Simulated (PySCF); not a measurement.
**ethylgermane (C₂H₈Ge): core binding energies at several levels of theory**

Aim: compute the core binding energies of ethylgermane (C₂H₈Ge) (`C[CH2][GeH3]`) at several levels, and see how far they spread and what each costs.

Programs: PySCF 2.14.0, with density-fitted response routines of our own. Each step states its level of theory. These are calculated values for one molecule in the gas phase, unless marked as measured. Atoms are numbered from 0 throughout.

**1. The starting structure**

11 atoms, charge 0, multiplicity 1; geometry from: GFN2-xTB. The atoms were then displaced at random by about 0.01 Å, so the start is not that level's minimum.

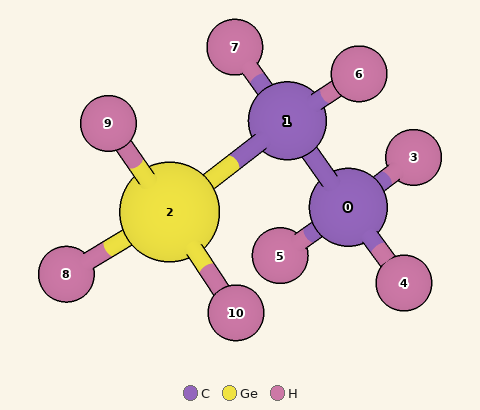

As it starts; carbon purple, germanium yellow, hydrogen pink, atoms numbered.

**2. Relaxing the molecule at PBE0-D3(BJ)/def2-SVP**

What the job is given:

```
{"job": {"xc": "PBE0", "basis": "def2-SVP", "d3": "d3bj", "grid": 1, "shake": 0.01, "kind": "geom"}, "charge": 0, "multiplicity": 1}
C     -1.366570     0.292440    -0.252310
C     -0.318760    -0.393870     0.557870
Ge     1.485120    -0.049470    -0.135090
H     -2.346230     0.115310     0.138760
H     -1.232560     1.388690    -0.254130
H     -1.363620    -0.008790    -1.295670
H     -0.357050    -0.066470     1.601260
H     -0.480880    -1.460260     0.552720
H      1.651480    -0.507530    -1.520390
H      2.546470    -0.745670     0.698710
H      1.820730     1.409790    -0.107380
```

Started as:

```
> OMP_NUM_THREADS=1 python probes_run.py task.json out
```

This one command runs all jobs of the session in turn.

Log:

```text
step   0  E = -2157.33608546  max force = 0.027228
step   1  E = -2157.34104655  max force = 0.007223
step   2  E = -2157.34134491  max force = 0.001414
step   3  E = -2157.34135033  max force = 0.000216
optimisation converged
```

Wall time 15 s (1 thread of Arm Neoverse V1, shared host); peak memory 0.41 GiB.

Along the way:

| step | energy from step 0 (eV) | largest force component (eV/Å) |
| --- | --- | --- |
| 0 | 0.0000 | 1.4001 |
| 1 | -0.1350 | 0.3714 |
| 2 | -0.1431 | 0.0727 |
| 3 | -0.1433 | 0.0111 |

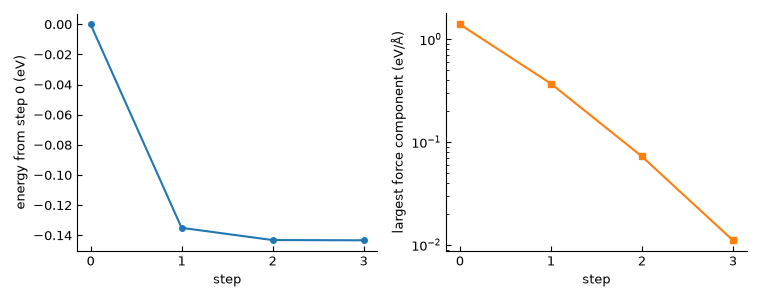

Energy and largest force along the relaxation.

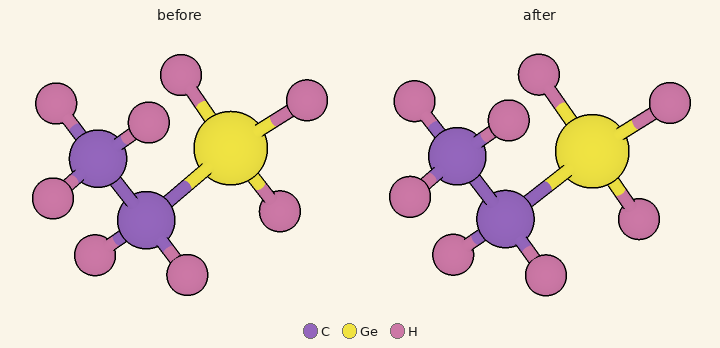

Before and after, at one scale.

Distances of close pairs at the start and the end, largest changes first:

```csv
bond,before (Å),after (Å),change (Å)
Ge2–H8,1.469,1.543,+0.074
Ge2–H10,1.498,1.543,+0.045
C0–H3,1.070,1.102,+0.032
C0–C1,1.492,1.523,+0.031
C1–H7,1.079,1.102,+0.024
Ge2–H9,1.519,1.542,+0.023
C0–H5,1.086,1.102,+0.016
C1–H6,1.094,1.103,+0.008
```

The final coordinates are the input of the step that follows.

| at the end point | value |
| --- | --- |
| point group (found at 0.08 Å tolerance) | Cs |
| rotational constants (GHz, main isotopes) | 22.441, 3.532, 3.303 |
| dipole moment (D) | 0.83 |

**3. Core holes by ΔSCF: SCAN, X2C**

What the job is given:

```
{"job": {"kind": "xps"}, "charge": 0, "multiplicity": 1}
C     -1.720649     0.434474    -0.251270
C     -0.655109    -0.281263     0.568603
Ge     1.173046     0.045165    -0.061385
H     -2.731928     0.241572     0.141478
H     -1.572308     1.526180    -0.247577
H     -1.711297     0.108515    -1.303559
H     -0.699335     0.027731     1.625998
H     -0.818385    -1.371444     0.560162
H      1.327024    -0.438299    -1.518432
H      2.197749    -0.699387     0.817464
H      1.485875     1.555403    -0.018771
```

Level: delta-SCF UKS SCAN, pcX-2 on the ionised atom, pcseg-1 elsewhere, spin-free X2C.

Log:

```text
ground state, core basis on atom 0 (C), 126 functions
  cycle   1  E = -2174.91194808  |g| = 4.24e-01
  cycle   2  E = -2174.85467743  |g| = 6.12e-01
  cycle   3  E = -2174.95931473  |g| = 4.56e-02
  cycle   4  E = -2174.95992866  |g| = 1.69e-02
  cycle   5  E = -2174.95999930  |g| = 6.90e-03
  cycle   6  E = -2174.96001315  |g| = 9.93e-04
  cycle   7  E = -2174.96001363  |g| = 4.22e-04
  E(ground) = -2175.09472686 Eh
hole in C 1s of atom 0
  cycle   1  E = -2163.71759466  |g| = 1.50e+00
  cycle   2  E = -2163.15903833  |g| = 1.74e+00
  cycle   3  E = -2164.23977543  |g| = 3.02e-01
  cycle   4  E = -2164.27483185  |g| = 5.78e-02
  cycle   5  E = -2164.27595037  |g| = 2.57e-02
  cycle   6  E = -2164.27624623  |g| = 9.98e-03
  cycle   7  E = -2164.27630253  |g| = 3.43e-03
  cycle   8  E = -2164.27630721  |g| = 1.02e-03
  cycle   9  E = -2164.27630860  |g| = 4.60e-04
  E(ion) = -2164.41025734 Eh   <S^2> = 0.7682   hole on atom = 1.000   binding energy = 290.739 eV
ground state, core basis on atom 1 (C), 126 functions
  cycle   1  E = -2174.96134400  |g| = 5.85e-02
  cycle   2  E = -2174.96128673  |g| = 2.44e-02
  cycle   3  E = -2174.96132272  |g| = 2.11e-02
  cycle   4  E = -2174.96143461  |g| = 1.98e-03
  cycle   5  E = -2174.96143760  |g| = 3.59e-04
  E(ground) = -2175.09643333 Eh
hole in C 1s of atom 1
  cycle   1  E = -2163.71316869  |g| = 1.51e+00
  cycle   2  E = -2162.95958712  |g| = 1.87e+00
  cycle   3  E = -2164.24732018  |g| = 3.28e-01
  cycle   4  E = -2164.29050892  |g| = 7.29e-02
  cycle   5  E = -2164.29251503  |g| = 1.82e-02
  cycle   6  E = -2164.29265193  |g| = 9.24e-03
  cycle   7  E = -2164.29270003  |g| = 2.30e-03
  cycle   8  E = -2164.29270152  |g| = 9.66e-04
  cycle   9  E = -2164.29270560  |g| = 4.45e-04
  E(ion) = -2164.42640813 Eh   <S^2> = 0.7695   hole on atom = 1.000   binding energy = 290.346 eV
```

Wall time 9.2 s (1 thread of Arm Neoverse V1, shared host); peak memory 0.4 GiB.

Binding energies by hole, beside the orbital energy of the ground state; the difference holds orbital relaxation and, for a density functional, its self-interaction error:

```
     hole  stands for           environment  ΔSCF (eV)  −ε (eV)   ⟨S²⟩
C1s on C0          C0         methyl carbon     290.74    273.6  0.768
C1s on C1          C1  sp3 CH2 bonded to Ge     290.35    273.7  0.769
```

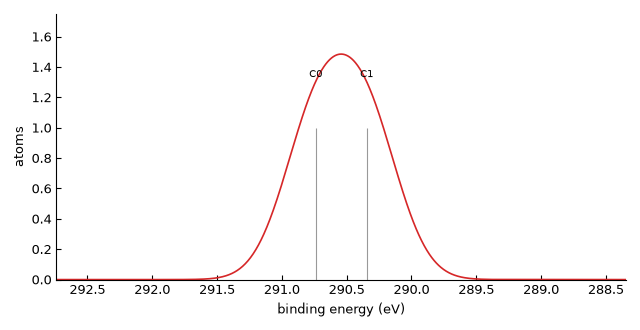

The C1s photoelectron lines, weighted by the number of atoms. Lines are broadened to a width of 0.60 eV (Gaussian).

**4. Core-electron binding energies: B3LYP, X2C**

Settings changed since step 3:

```diff
@@ -1,2 +1,2 @@
-{"job": {"kind": "xps"}, "charge": 0, "multiplicity": 1}
+{"job": {"kind": "xps", "xc": "B3LYP"}, "charge": 0, "multiplicity": 1}
 C     -1.720649     0.434474    -0.251270
```

Level: delta-SCF UKS B3LYP, pcX-2 on the ionised atom, pcseg-1 elsewhere, spin-free X2C.

Log:

```text
ground state, core basis on atom 0 (C), 126 functions
  cycle   1  E = -2175.06631321  |g| = 3.47e-01
  cycle   2  E = -2175.04103084  |g| = 4.60e-01
  cycle   3  E = -2175.09820356  |g| = 3.13e-02
  cycle   4  E = -2175.09842672  |g| = 1.51e-02
  cycle   5  E = -2175.09848075  |g| = 3.65e-03
  cycle   6  E = -2175.09848427  |g| = 4.75e-04
  E(ground) = -2175.10244840 Eh
hole in C 1s of atom 0
  cycle   1  E = -2163.85910784  |g| = 1.51e+00
  cycle   2  E = -2163.42310299  |g| = 1.67e+00
  cycle   3  E = -2164.38481737  |g| = 2.47e-01
  cycle   4  E = -2164.40908392  |g| = 3.30e-02
  cycle   5  E = -2164.40959793  |g| = 7.62e-03
  cycle   6  E = -2164.40963122  |g| = 2.95e-03
  cycle   7  E = -2164.40963914  |g| = 1.49e-03
  cycle   8  E = -2164.40964032  |g| = 4.90e-04
  E(ion) = -2164.41366077 Eh   <S^2> = 0.7598   hole on atom = 1.000   binding energy = 290.857 eV
ground state, core basis on atom 1 (C), 126 functions
  cycle   1  E = -2175.09939548  |g| = 4.20e-02
  cycle   2  E = -2175.09936703  |g| = 1.76e-02
  cycle   3  E = -2175.09937473  |g| = 1.63e-02
  cycle   4  E = -2175.09944272  |g| = 7.42e-04
  cycle   5  E = -2175.09944052  |g| = 1.74e-04
  E(ground) = -2175.10356009 Eh
hole in C 1s of atom 1
  cycle   1  E = -2163.85596519  |g| = 1.52e+00
  cycle   2  E = -2163.24028586  |g| = 1.81e+00
  cycle   3  E = -2164.39784208  |g| = 2.65e-01
  cycle   4  E = -2164.42646417  |g| = 4.88e-02
  cycle   5  E = -2164.42747376  |g| = 1.31e-02
  cycle   6  E = -2164.42756048  |g| = 3.47e-03
  cycle   7  E = -2164.42756838  |g| = 1.06e-03
  cycle   8  E = -2164.42757051  |g| = 3.85e-04
  E(ion) = -2164.43166114 Eh   <S^2> = 0.7608   hole on atom = 1.000   binding energy = 290.397 eV
```

Wall time 11 s (1 thread of Arm Neoverse V1, shared host); peak memory 0.47 GiB.

Binding energies by hole, beside the orbital energy of the ground state; the difference holds orbital relaxation and, for a density functional, its self-interaction error:

```
     hole  stands for           environment  ΔSCF (eV)  −ε (eV)   ⟨S²⟩
C1s on C0          C0         methyl carbon     290.86    276.9  0.760
C1s on C1          C1  sp3 CH2 bonded to Ge     290.40    277.0  0.761
```

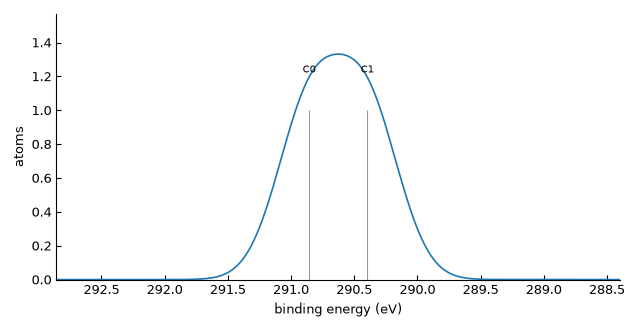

The C1s photoelectron lines, weighted by the number of atoms. Lines are broadened to a width of 0.60 eV (Gaussian).

**5. Core holes by ΔSCF: PBE0, X2C**

Settings changed since step 4:

```diff
@@ -1,2 +1,2 @@
-{"job": {"kind": "xps", "xc": "B3LYP"}, "charge": 0, "multiplicity": 1}
+{"job": {"kind": "xps", "xc": "PBE0"}, "charge": 0, "multiplicity": 1}
 C     -1.720649     0.434474    -0.251270
```

Level: delta-SCF UKS PBE0, pcX-2 on the ionised atom, pcseg-1 elsewhere, spin-free X2C.

Log:

```text
ground state, core basis on atom 0 (C), 126 functions
  cycle   1  E = -2174.64691258  |g| = 2.95e-01
  cycle   2  E = -2174.63576926  |g| = 3.58e-01
  cycle   3  E = -2174.67020558  |g| = 2.40e-02
  cycle   4  E = -2174.67032943  |g| = 1.20e-02
  cycle   5  E = -2174.67036213  |g| = 2.57e-03
  cycle   6  E = -2174.67036236  |g| = 3.27e-04
  E(ground) = -2174.67358450 Eh
hole in C 1s of atom 0
  cycle   1  E = -2163.45306776  |g| = 1.51e+00
  cycle   2  E = -2163.14709474  |g| = 1.55e+00
  cycle   3  E = -2163.97996183  |g| = 2.35e-01
  cycle   4  E = -2164.00225079  |g| = 2.90e-02
  cycle   5  E = -2164.00266276  |g| = 5.94e-03
  cycle   6  E = -2164.00268902  |g| = 2.12e-03
  cycle   7  E = -2164.00269591  |g| = 9.95e-04
  cycle   8  E = -2164.00269516  |g| = 5.14e-04
  cycle   9  E = -2164.00269666  |g| = 1.35e-04
  E(ion) = -2164.00596613 Eh   <S^2> = 0.7631   hole on atom = 1.000   binding energy = 290.281 eV
ground state, core basis on atom 1 (C), 126 functions
  cycle   1  E = -2174.67198638  |g| = 5.81e-02
  cycle   2  E = -2174.67197306  |g| = 1.50e-02
  cycle   3  E = -2174.67196856  |g| = 1.56e-02
  cycle   4  E = -2174.67202796  |g| = 9.25e-04
  cycle   5  E = -2174.67203006  |g| = 1.41e-04
  E(ground) = -2174.67537920 Eh
hole in C 1s of atom 1
  cycle   1  E = -2163.44811430  |g| = 1.52e+00
  cycle   2  E = -2162.97949075  |g| = 1.69e+00
  cycle   3  E = -2163.99109503  |g| = 2.55e-01
  cycle   4  E = -2164.01803753  |g| = 4.29e-02
  cycle   5  E = -2164.01883631  |g| = 1.09e-02
  cycle   6  E = -2164.01889948  |g| = 3.37e-03
  cycle   7  E = -2164.01890953  |g| = 1.19e-03
  cycle   8  E = -2164.01891217  |g| = 3.88e-04
  E(ion) = -2164.02223411 Eh   <S^2> = 0.7643   hole on atom = 1.000   binding energy = 289.887 eV
```

Run time: 9.7 s. Hardware: 1 thread of Arm Neoverse V1, shared host; peak memory 0.47 GiB.

The holes in one table. −ε is the ground-state orbital energy:

```
     hole  stands for           environment  ΔSCF (eV)  −ε (eV)   ⟨S²⟩
C1s on C0          C0         methyl carbon     290.28    278.3  0.763
C1s on C1          C1  sp3 CH2 bonded to Ge     289.89    278.4  0.764
```

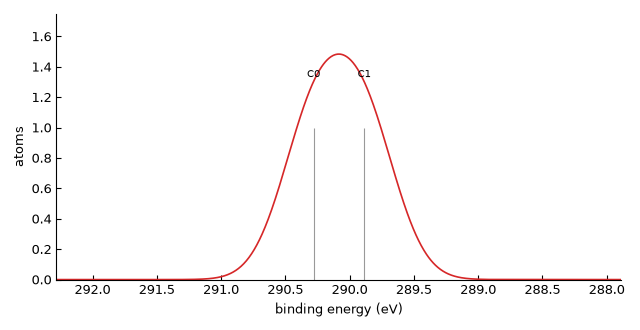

The C1s photoelectron lines, weighted by the number of atoms. Lines are broadened to a width of 0.60 eV (Gaussian).

**6. X-ray photoelectron lines: PBE, X2C**

Settings changed since step 5:

```diff
@@ -1,2 +1,2 @@
-{"job": {"kind": "xps", "xc": "PBE0"}, "charge": 0, "multiplicity": 1}
+{"job": {"kind": "xps", "xc": "PBE"}, "charge": 0, "multiplicity": 1}
 C     -1.720649     0.434474    -0.251270
```

Level: delta-SCF UKS PBE, pcX-2 on the ionised atom, pcseg-1 elsewhere, spin-free X2C.

Log:

```text
ground state, core basis on atom 0 (C), 126 functions
  cycle   1  E = -2174.54737693  |g| = 4.56e-01
  cycle   2  E = -2174.43717159  |g| = 7.69e-01
  cycle   3  E = -2174.60334073  |g| = 6.00e-02
  cycle   4  E = -2174.60426887  |g| = 2.69e-02
  cycle   5  E = -2174.60444158  |g| = 6.73e-03
  cycle   6  E = -2174.60445251  |g| = 9.05e-04
  cycle   7  E = -2174.60445177  |g| = 3.14e-04
  E(ground) = -2174.60888382 Eh
hole in C 1s of atom 0
  cycle   1  E = -2163.39879964  |g| = 1.52e+00
  cycle   2  E = -2162.52676425  |g| = 1.97e+00
  cycle   3  E = -2163.90497740  |g| = 3.21e-01
  cycle   4  E = -2163.94606608  |g| = 8.40e-02
  cycle   5  E = -2163.94894286  |g| = 4.23e-02
  cycle   6  E = -2163.94983769  |g| = 6.80e-03
  cycle   7  E = -2163.94986676  |g| = 1.79e-03
  cycle   8  E = -2163.94986802  |g| = 3.48e-04
  E(ion) = -2163.95436554 Eh   <S^2> = 0.7605   hole on atom = 1.000   binding energy = 289.924 eV
ground state, core basis on atom 1 (C), 126 functions
  cycle   1  E = -2174.60541006  |g| = 7.22e-02
  cycle   2  E = -2174.60531605  |g| = 2.46e-02
  cycle   3  E = -2174.60515373  |g| = 3.48e-02
  cycle   4  E = -2174.60546604  |g| = 1.87e-03
  cycle   5  E = -2174.60546863  |g| = 4.12e-04
  E(ground) = -2174.61007125 Eh
hole in C 1s of atom 1
  cycle   1  E = -2163.39327385  |g| = 1.53e+00
  cycle   2  E = -2162.31190226  |g| = 2.10e+00
  cycle   3  E = -2163.91330860  |g| = 3.41e-01
  cycle   4  E = -2163.96105443  |g| = 8.85e-02
  cycle   5  E = -2163.96472360  |g| = 2.01e-02
  cycle   6  E = -2163.96492041  |g| = 6.23e-03
  cycle   7  E = -2163.96493812  |g| = 1.54e-03
  cycle   8  E = -2163.96494041  |g| = 4.27e-04
  E(ion) = -2163.96950631 Eh   <S^2> = 0.7616   hole on atom = 1.000   binding energy = 289.545 eV
```

It took 6.2 s on 1 thread of Arm Neoverse V1, shared host; peak memory 0.47 GiB.

Binding energies by hole, beside the orbital energy of the ground state; the difference holds orbital relaxation and, for a density functional, its self-interaction error:

```csv
hole,stands for,environment,ΔSCF (eV),−ε (eV),⟨S²⟩
C1s on C0,C0,methyl carbon,289.92,269.0,0.761
C1s on C1,C1,sp3 CH2 bonded to Ge,289.54,269.2,0.762
```

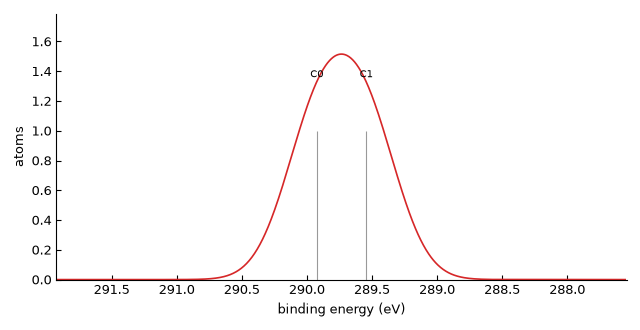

The C1s photoelectron lines, weighted by the number of atoms. Lines are broadened to a width of 0.60 eV (Gaussian).

**7. Core-electron binding energies: HF, X2C**

Settings changed since step 6:

```diff
@@ -1,2 +1,2 @@
-{"job": {"kind": "xps", "xc": "PBE"}, "charge": 0, "multiplicity": 1}
+{"job": {"kind": "xps", "xc": "HF"}, "charge": 0, "multiplicity": 1}
 C     -1.720649     0.434474    -0.251270
```

With the program's defaults for keys left out, this is: delta-SCF UKS HF, pcX-2 on the ionised atom, pcseg-1 elsewhere, spin-free X2C.

Log:

```text
ground state, core basis on atom 0 (C), 126 functions
  cycle   1  E = -2172.69907210  |g| = 2.67e-01
  cycle   2  E = -2172.72735707  |g| = 7.62e-02
  cycle   3  E = -2172.72948900  |g| = 2.89e-02
  cycle   4  E = -2172.72974265  |g| = 3.84e-03
  cycle   5  E = -2172.72974815  |g| = 8.66e-04
  cycle   6  E = -2172.72974855  |g| = 1.74e-04
  E(ground) = -2172.72974855 Eh
hole in C 1s of atom 0
  cycle   1  E = -2161.49972359  |g| = 1.49e+00
  cycle   2  E = -2161.86082649  |g| = 7.48e-01
  cycle   3  E = -2162.04453726  |g| = 1.00e-01
  cycle   4  E = -2162.04884414  |g| = 2.08e-02
  cycle   5  E = -2162.04946929  |g| = 1.30e-02
  cycle   6  E = -2162.04986909  |g| = 5.67e-03
  cycle   7  E = -2162.04994260  |g| = 1.87e-03
  cycle   8  E = -2162.04994978  |g| = 4.74e-04
  E(ion) = -2162.04994978 Eh   <S^2> = 0.7868   hole on atom = 1.000   binding energy = 290.612 eV
ground state, core basis on atom 1 (C), 126 functions
  cycle   1  E = -2172.73333963  |g| = 2.73e-02
  cycle   2  E = -2172.73343153  |g| = 4.25e-03
  cycle   3  E = -2172.73343653  |g| = 1.68e-03
  cycle   4  E = -2172.73343734  |g| = 3.21e-04
  E(ground) = -2172.73343734 Eh
hole in C 1s of atom 1
  cycle   1  E = -2161.50218514  |g| = 1.50e+00
  cycle   2  E = -2161.83567854  |g| = 8.31e-01
  cycle   3  E = -2162.06778825  |g| = 1.08e-01
  cycle   4  E = -2162.07301579  |g| = 2.15e-02
  cycle   5  E = -2162.07367694  |g| = 1.31e-02
  cycle   6  E = -2162.07408039  |g| = 5.95e-03
  cycle   7  E = -2162.07417001  |g| = 1.90e-03
  cycle   8  E = -2162.07417735  |g| = 5.04e-04
  cycle   9  E = -2162.07417779  |g| = 1.75e-04
  E(ion) = -2162.07417779 Eh   <S^2> = 0.7900   hole on atom = 1.000   binding energy = 290.053 eV
```

Wall time 5.3 s (1 thread of Arm Neoverse V1, shared host); peak memory 0.47 GiB.

Binding energies by hole, beside the orbital energy of the ground state; the difference holds orbital relaxation and, for a density functional, its self-interaction error:

| hole | stands for | environment | ΔSCF (eV) | −ε (eV) | ⟨S²⟩ |
| --- | --- | --- | --- | --- | --- |
| C1s on C0 | C0 | methyl carbon | 290.61 | 305.6 | 0.787 |
| C1s on C1 | C1 | sp3 CH2 bonded to Ge | 290.05 | 305.6 | 0.790 |

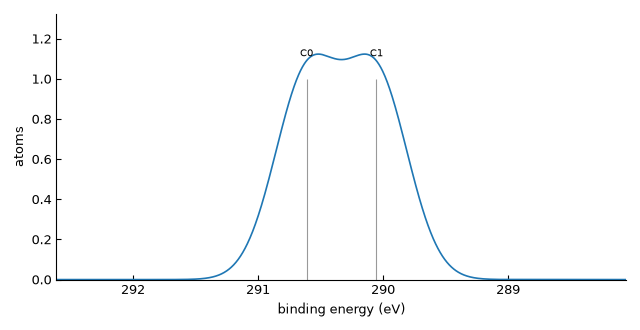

The C1s photoelectron lines, weighted by the number of atoms. Lines are broadened to a width of 0.60 eV (Gaussian).

**8. Core holes by ΔSCF: SCAN, X2C**

Settings changed since step 7:

```diff
@@ -1,2 +1,2 @@
-{"job": {"kind": "xps", "xc": "HF"}, "charge": 0, "multiplicity": 1}
+{"job": {"kind": "xps", "basis": "pcX-1"}, "charge": 0, "multiplicity": 1}
 C     -1.720649     0.434474    -0.251270
```

With the program's defaults for keys left out, this is: delta-SCF UKS SCAN, pcX-1 on the ionised atom, pcseg-1 elsewhere, spin-free X2C.

Log:

```text
ground state, core basis on atom 0 (C), 105 functions
  cycle   1  E = -2174.89529888  |g| = 4.09e-01
  cycle   2  E = -2174.84348445  |g| = 5.87e-01
  cycle   3  E = -2174.93998224  |g| = 4.18e-02
  cycle   4  E = -2174.94051139  |g| = 1.57e-02
  cycle   5  E = -2174.94056760  |g| = 6.06e-03
  cycle   6  E = -2174.94057769  |g| = 8.34e-04
  cycle   7  E = -2174.94057544  |g| = 3.54e-04
  E(ground) = -2175.07525171 Eh
hole in C 1s of atom 0
  cycle   1  E = -2163.70203208  |g| = 1.50e+00
  cycle   2  E = -2163.16893716  |g| = 1.70e+00
  cycle   3  E = -2164.21898373  |g| = 3.07e-01
  cycle   4  E = -2164.25554026  |g| = 5.03e-02
  cycle   5  E = -2164.25647842  |g| = 2.77e-02
  cycle   6  E = -2164.25687651  |g| = 6.68e-03
  cycle   7  E = -2164.25690741  |g| = 2.44e-03
  cycle   8  E = -2164.25691261  |g| = 8.83e-04
  cycle   9  E = -2164.25691391  |g| = 3.39e-04
  E(ion) = -2164.39089969 Eh   <S^2> = 0.7677   hole on atom = 1.000   binding energy = 290.736 eV
ground state, core basis on atom 1 (C), 105 functions
  cycle   1  E = -2174.93995019  |g| = 4.65e-02
  cycle   2  E = -2174.93956048  |g| = 5.93e-02
  cycle   3  E = -2174.94043958  |g| = 4.38e-03
  cycle   4  E = -2174.94044520  |g| = 3.62e-03
  cycle   5  E = -2174.94044492  |g| = 4.61e-04
  E(ground) = -2175.07532192 Eh
hole in C 1s of atom 1
  cycle   1  E = -2163.69566612  |g| = 1.51e+00
  cycle   2  E = -2162.96348956  |g| = 1.84e+00
  cycle   3  E = -2164.22332587  |g| = 3.38e-01
  cycle   4  E = -2164.26962471  |g| = 6.27e-02
  cycle   5  E = -2164.27134663  |g| = 1.74e-02
  cycle   6  E = -2164.27150367  |g| = 5.86e-03
  cycle   7  E = -2164.27152684  |g| = 1.85e-03
  cycle   8  E = -2164.27153076  |g| = 8.49e-04
  cycle   9  E = -2164.27152963  |g| = 3.30e-04
  E(ion) = -2164.40519495 Eh   <S^2> = 0.7691   hole on atom = 1.000   binding energy = 290.349 eV
```

Wall time 8.4 s (1 thread of Arm Neoverse V1, shared host); peak memory 0.47 GiB.

Binding energies by hole, beside the orbital energy of the ground state; the difference holds orbital relaxation and, for a density functional, its self-interaction error:

| hole | stands for | environment | ΔSCF (eV) | −ε (eV) | ⟨S²⟩ |
| --- | --- | --- | --- | --- | --- |
| C1s on C0 | C0 | methyl carbon | 290.74 | 273.4 | 0.768 |
| C1s on C1 | C1 | sp3 CH2 bonded to Ge | 290.35 | 273.6 | 0.769 |

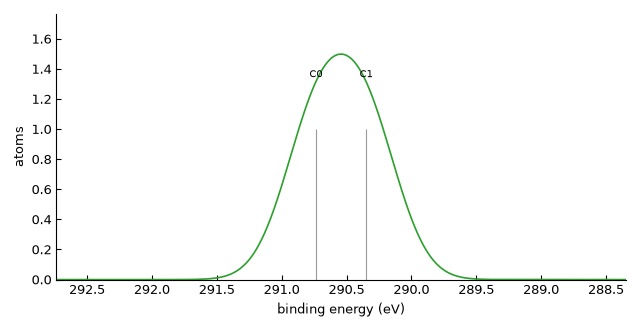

The C1s photoelectron lines, weighted by the number of atoms. Lines are broadened to a width of 0.60 eV (Gaussian).

(Part 1 of 2 ends here.)
